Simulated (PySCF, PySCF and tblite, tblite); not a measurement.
# HCF2CH2OH (C2H4F2O): conformers and averaged spectra, part 3 of 3

PySCF and tblite. Atoms count from 0. The steps go on from the part before.

## Step 19: Couplings, conformer 4: B3LYP/pcJ-1

Job settings and geometry (Å):

```
{"job": {"xc": "B3LYP", "basis": "pcJ-1", "kind": "j"}, "charge": 0, "multiplicity": 1}
O      1.341128    -0.471635    -0.711580
C      0.410945    -0.502678     0.320869
C     -0.803729     0.341617     0.014304
F     -0.380699     1.598273    -0.297802
F     -1.473779    -0.132589    -1.052992
H      1.511401     0.455555    -0.916614
H      0.085895    -1.545099     0.461643
H      0.824323    -0.151968     1.289224
H     -1.501925     0.414519     0.867767
```

What it wrote:

```text
coarse grid: 7912 points
cycle   1  E = -353.3371499494  dE =  6.264e-01  |g| = 9.245e-01  |ddm| = 2.243e+00
cycle   2  E = -353.1300473976  dE =  2.071e-01  |g| = 1.474e+00  |ddm| = 1.399e+00
cycle   3  E = -353.4726925671  dE = -3.426e-01  |g| = 6.826e-02  |ddm| = 9.352e-01
cycle   4  E = -353.4733518733  dE = -6.593e-04  |g| = 3.632e-02  |ddm| = 6.027e-02
cycle   5  E = -353.4736009997  dE = -2.491e-04  |g| = 8.903e-03  |ddm| = 2.458e-02
cycle   6  E = -353.4736128271  dE = -1.183e-05  |g| = 2.678e-03  |ddm| = 5.569e-03
cycle   7  E = -353.4736139627  dE = -1.136e-06  |g| = 4.632e-04  |ddm| = 1.803e-03
final grid: 78320 points
cycle   8  E = -353.5269466989  dE = -1.497e-04  |g| = 6.413e-03  |ddm| = 1.300e-02
cycle   9  E = -353.5269400052  dE =  6.694e-06  |g| = 9.073e-03  |ddm| = 7.917e-03
cycle  10  E = -353.5269530828  dE = -1.308e-05  |g| = 5.996e-04  |ddm| = 4.623e-03
cycle  11  E = -353.5269531063  dE = -2.348e-08  |g| = 4.187e-04  |ddm| = 6.593e-04
cycle  12  E = -353.5269531404  dE = -3.405e-08  |g| = 4.362e-05  |ddm| = 2.906e-04
cycle  13  E = -353.5269531406  dE = -2.309e-10  |g| = 2.121e-05  |ddm| = 3.538e-05
converged SCF energy = -353.5269531406

Indirect spin-spin couplings (Hz)
  i      j    bonds     total        FC       PSO       DSO        SD
  0 O    1 C    1     20.795    22.663    -0.244    -0.113    -1.510
  0 O    2 C    2     -2.173    -2.109     0.110    -0.010    -0.164
  0 O    3 F    3      7.193     4.742     2.522     0.024    -0.094
  0 O    4 F    3      1.875     1.438     0.432     0.032    -0.026
  0 O    5 H    1    -72.430   -60.331   -11.520    -0.389    -0.190
  0 O    6 H    2    -14.457   -13.904    -0.793     0.107     0.132
  0 O    7 H    2     -3.385    -3.040    -0.725     0.188     0.193
  0 O    8 H    3     -0.748    -0.873    -0.184     0.308     0.001
  1 C    2 C    1     47.560    47.351    -1.338     0.341     1.206
  1 C    3 F    2     20.529    21.940    -2.518     0.030     1.078
  1 C    4 F    2     20.961    21.430    -2.065    -0.001     1.596
  1 C    5 H    2     -3.176    -3.299     0.532    -0.436     0.027
  1 C    6 H    1    149.816   148.653    -0.015     1.069     0.109
  1 C    7 H    1    143.631   142.419     0.071     1.073     0.068
  1 C    8 H    2     11.366    11.480    -0.111    -0.031     0.027
  2 C    3 F    1   -288.019  -295.062    -8.795     1.045    14.792
  2 C    4 F    1   -311.963  -309.468   -16.053     1.028    12.530
  2 C    5 H    3      2.556     2.741    -0.266     0.171    -0.090
  2 C    6 H    2     -1.344    -1.430    -0.168     0.155     0.100
  2 C    7 H    2      3.980     4.006    -0.267     0.180     0.062
  2 C    8 H    1    183.960   183.332    -1.073     1.464     0.237
  3 F    4 F    2    243.699    48.701   110.698    -0.623    84.923
  3 F    5 H    4     -3.341    -2.896    -2.250     2.173    -0.369
  3 F    6 H    3     27.160    28.643     0.901    -2.200    -0.183
  3 F    7 H    3      3.394     1.784     2.190    -0.241    -0.339
  3 F    8 H    2     62.694    65.121     1.953    -0.957    -3.423
  4 F    5 H    4     -0.279     0.057     0.547    -0.584    -0.299
  4 F    6 H    3      7.123     5.758     1.682     0.000    -0.317
  4 F    7 H    3     34.836    36.537     0.613    -2.140    -0.174
  4 F    8 H    2     60.974    63.879     1.503    -1.067    -3.340
  5 H    6 H    3     17.095    17.132     4.359    -4.418     0.022
  5 H    7 H    3      0.100     0.231     0.943    -1.105     0.031
  5 H    8 H    4     -0.626    -0.395     1.873    -2.080    -0.024
  6 H    7 H    2    -14.321   -14.749     1.908    -1.824     0.343
  6 H    8 H    3      0.467     0.396     0.347    -0.354     0.078
  7 H    8 H    3      1.259     1.091    -0.180     0.212     0.137
```

It took 16 s on 1 thread of Intel Xeon 6975P-C, shared host; peak memory 0.74 GiB.

Key values: HOMO -8.04 eV, LUMO 1.09 eV; dipole 2.28 D.

## Step 20: Averages: properties at mPW1PW91/pcSseg-2

Job settings and geometry (Å):

```
{"job": {"study": "conf", "smiles": "OCC(F)F", "search": {"seed": 309, "n_embed": 90, "ff_keep": 18, "window": 3.0, "nmax": 8, "temps": [220, 260, 298.15, 340, 380], "t_ref": 298.15, "order": 0.0005, "geom": true}, "level": {"nmr": {"xc": "mPW1PW91", "basis": "pcSseg-2"}, "sp": {"xc": "PBE0", "basis": "def2-TZVP"}, "j": {"xc": "B3LYP", "basis": "pcJ-1", "top": 4}}, "kind": "conf"}, "charge": 0, "multiplicity": 1}
O      1.508842     0.072308    -0.555684
C      0.463627     0.451064     0.283092
C     -0.844012    -0.155222    -0.167027
F     -0.723769    -1.509608    -0.135984
F     -1.834832     0.197649     0.675556
H      1.572156    -0.889364    -0.522123
H      0.614694     0.157040     1.341207
H      0.377119     1.547541     0.251983
H     -1.120262     0.134586    -1.196198
```

What it wrote:

```text
conformer  sym    E(xTB)   E(DFT)   G(298.15 K)  weight  dipole/D
    1     C1      0.000    0.000    0.000   0.8036    0.451
    2     C1      1.986    2.232    2.028   0.0262    2.635
    3     C1      2.036    2.057    1.805   0.0382    2.667
    4     C1      1.906    1.122    1.070   0.1320    2.174

mean shielding (ppm) by class
class atoms           220 K      260 K   298.15 K      340 K      380 K
  0 O  0            316.473    316.816    317.095     317.34     317.52
  1 C  1            115.975    115.961    115.945    115.924    115.904
  2 C  2             60.922     60.946     60.969     60.992     61.012
  3 F  3,4          321.362    321.347    321.312    321.256    321.194
  4 H  5             30.512     30.514     30.519     30.527     30.535
  5 H  6,7           27.748     27.742     27.736     27.729     27.724
  6 H  8             25.596     25.596     25.596     25.597     25.598
```

The search (ETKDG and KDG, MMFF94s, GFN2-xTB) embedded 90 structures, kept 5 distinct ones after the force field and 4 after xTB; 4 were carried on (window 3.0 kcal/mol at the search's own energies). Energies: PBE0/def2-TZVP with D3(BJ).

Conformer by conformer (298 K):

| no. | group | mirror pair | ΔE xTB | ΔE DFT | ΔG | weight (%) | μ (D) | H5–O0–C1–C2 (°) | O0–C1–C2–F3 (°) | A, B, C (GHz) |
| --- | --- | --- | --- | --- | --- | --- | --- | --- | --- | --- |
| 1 | C1 | yes | 0.00 | 0.00 | 0.00 | 80.4 | 0.45 | -60 | 60 | 9.19, 3.81, 2.90 |
| 2 | C1 | yes | 1.99 | 2.23 | 2.03 | 2.6 | 2.63 | 74 | 63 | 9.09, 3.70, 2.86 |
| 3 | C1 | yes | 2.04 | 2.06 | 1.80 | 3.8 | 2.67 | -172 | 69 | 9.12, 3.74, 2.88 |
| 4 | C1 | yes | 1.91 | 1.12 | 1.07 | 13.2 | 2.17 | 52 | -54 | 7.40, 4.35, 3.54 |

Energies in kcal/mol. ΔG holds xTB vibrations and rotation, symmetry numbers and mirror pairs.

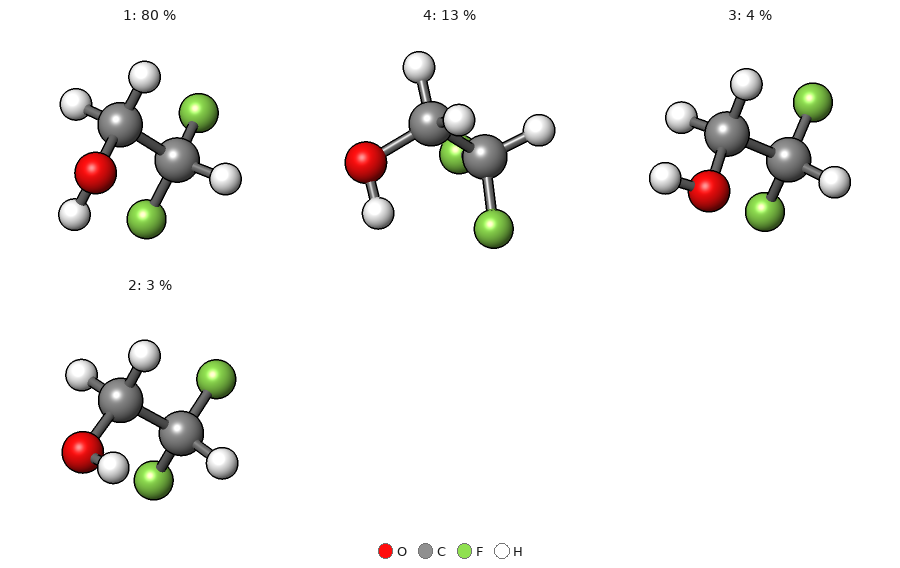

The conformers with their weights.

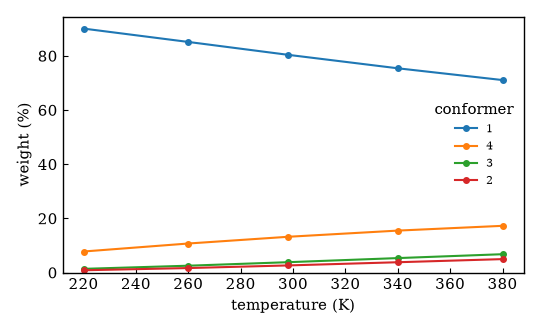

Weights against temperature.

Other ways of weighting, at the same temperature:

| scheme | 1 | 4 | 3 | 2 | mean μ (D) |
| --- | --- | --- | --- | --- | --- |
| DFT free energy | 80 | 13 | 4 | 3 | 0.82 |
| DFT energy, symmetry counted | 83 | 12 | 3 | 2 | 0.77 |
| DFT energy alone | 83 | 12 | 3 | 2 | 0.77 |
| xTB energy, symmetry counted | 90 | 4 | 3 | 3 | 0.65 |
| xTB free energy | 88 | 4 | 4 | 4 | 0.71 |
| lowest conformer only | 100 | 0 | 0 | 0 | 0.45 |
| equal weights | 25 | 25 | 25 | 25 | 1.98 |
| conformers found from three starts alone | 93 | 0 | 4 | 3 | 0.61 |

Shifts against references run at the same level ($^{19}$F CFCl3 177.2, $^{17}$O H2O 327.1, $^{13}$C TMS 183.5, $^{1}$H TMS 31.29 ppm of shielding), by class of atoms, at 298 K:

| atoms | environment | no. 1 | no. 4 | no. 3 | average |
| --- | --- | --- | --- | --- | --- |
| C2 | sp3 CH bonded to 2 F | 122.7 | 122.1 | 122.0 | 122.6 |
| C1 | sp3 CH2 bonded to O | 67.5 | 67.4 | 68.5 | 67.6 |
| H8 | hydrogen on an sp3 CH bonded to 2 F | 5.70 | 5.70 | 5.79 | 5.70 |
| H6, H7 | hydrogen on an sp3 CH2 bonded to O | 3.53 | 3.67 | 3.71 | 3.56 |
| H5 | hydrogen on an alcohol oxygen | 0.77 | 1.06 | 0.32 | 0.77 |
| O0 | alcohol oxygen | 11.6 | -1.0 | 11.5 | 10.0 |
| F3, F4 | fluorine of a CF2 group | -144.1 | -146.1 | -140.6 | -144.1 |

Couplings (Hz, B3LYP/pcJ-1; one pair named for each class, the eight largest averages at most for each number of bonds), from conformers that hold 100 % of the weight:

| pair | bonds | no. 1 | no. 4 | no. 3 | average |
| --- | --- | --- | --- | --- | --- |
| C2–F3 | 1 | -301.6 | -300.0 | -301.4 | -301.6 |
| C2–H8 | 1 | 189.7 | 184.0 | 188.6 | 188.7 |
| C1–H6 | 1 | 147.9 | 146.7 | 144.9 | 147.6 |
| O0–H5 | 1 | -72.4 | -72.4 | -77.5 | -72.6 |
| C1–C2 | 1 | 51.4 | 47.6 | 56.9 | 51.1 |
| O0–C1 | 1 | 19.2 | 20.8 | 17.3 | 19.4 |
| F3–F4 | 2 | 271.6 | 243.7 | 261.4 | 267.2 |
| F3–H8 | 2 | 65.5 | 61.8 | 63.6 | 64.8 |
| C1–F3 | 2 | 27.4 | 20.7 | 29.8 | 26.6 |
| H6–H7 | 2 | -13.7 | -14.3 | -9.5 | -13.6 |
| O0–H6 | 2 | -8.4 | -8.9 | -2.7 | -8.3 |
| C1–H8 | 2 | 4.7 | 11.4 | 3.8 | 5.5 |
| C1–H5 | 2 | -3.3 | -3.2 | -2.2 | -3.2 |
| C2–H6 | 2 | -2.8 | 1.3 | -4.2 | -2.3 |
| F3–H7 | 3 | 19.2 | 5.3 | 17.5 | 17.3 |
| F3–H6 | 3 | 7.7 | 31.0 | 10.4 | 10.9 |
| H5–H6 | 3 | 9.8 | 8.6 | 1.6 | 9.4 |
| H6–H8 | 3 | 5.8 | 0.9 | 5.1 | 5.1 |
| O0–F3 | 3 | 4.8 | 4.5 | -0.2 | 4.6 |
| C2–H5 | 3 | 0.7 | 2.6 | 15.1 | 1.4 |
| F3–H5 | 4 | -1.8 | -1.8 | 2.1 | -1.6 |

Effective distances for nuclear Overhauser effects, ⟨r⁻⁶⟩^(−1/6) as a mean over all pairs of two classes, so longer than the nearest pair where a class holds remote atoms (Å): H5···H6 2.50; H6···H8 2.67; H5···H8 3.00.

## Step 21: What came out

The summary covers parts 1 to 3.

| quantity | value |
| --- | --- |
| conformers | 4; the first in weight is no. 1 (C1), 80 % at 298 K |
| root-mean-square dipole | 1.11 D |
| averaged $^{13}$C shifts (mPW1PW91/pcSseg-2) | 122.6, 67.6 ppm |
| averaged $^{1}$H shifts (mPW1PW91/pcSseg-2) | 5.70, 3.56, 0.77 ppm |
| averaged $^{19}$F shifts (mPW1PW91/pcSseg-2) | -144.1 ppm |

In words: Conformer 1 leads with 80 % at 298 K, and its share goes from 90 % at 220 K to 71 % at 380 K. Among conformers over 5 %, H5 differs by 0.29 ppm, while the average moves by 0.02 ppm from 220 to 380 K. Among vicinal couplings, F3–H6 differs most between the conformers listed (7.7 for no. 1, 31.0 for no. 4, 10.4 for no. 3; average 10.9 Hz). Protons on O, N, S or Se exchange and bind to solvent, so their values hold for the lone molecule only.
